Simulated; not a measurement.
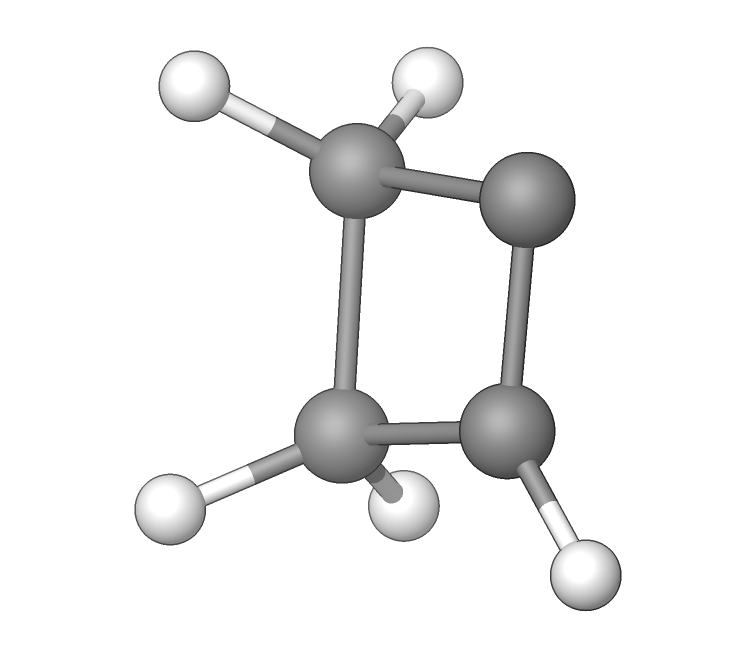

The picture shows a molecular structure as a ball-and-stick model. Colours: carbon grey, hydrogen white.

Charge −1, singlet. Computed geometry: PBE0-D4/def2-TZVPD optimisation. No frequency run is at hand to confirm it as a minimum.

Give the formula.

Answer. C₄H₅⁻, 9 atoms: 4 carbon and 5 hydrogen.

Which point group does it belong to?

Answer. Cs.

How many bonds of each kind are drawn?

Answer. 5 C–H, 4 C–C. Sticks follow a distance rule.

How many sets of symmetry-equivalent atoms are there?

Answer. 7: 1 C, 1 C, 1 C, 1 C, 2 H, 2 H, 1 H.

Cost: the PBE0-D4/def2-TZVPD run behind this (9 atoms in its input) took 22 s (wall time) on 2 threads of Arm Neoverse V2. The host was shared with other jobs. The program was a development build.
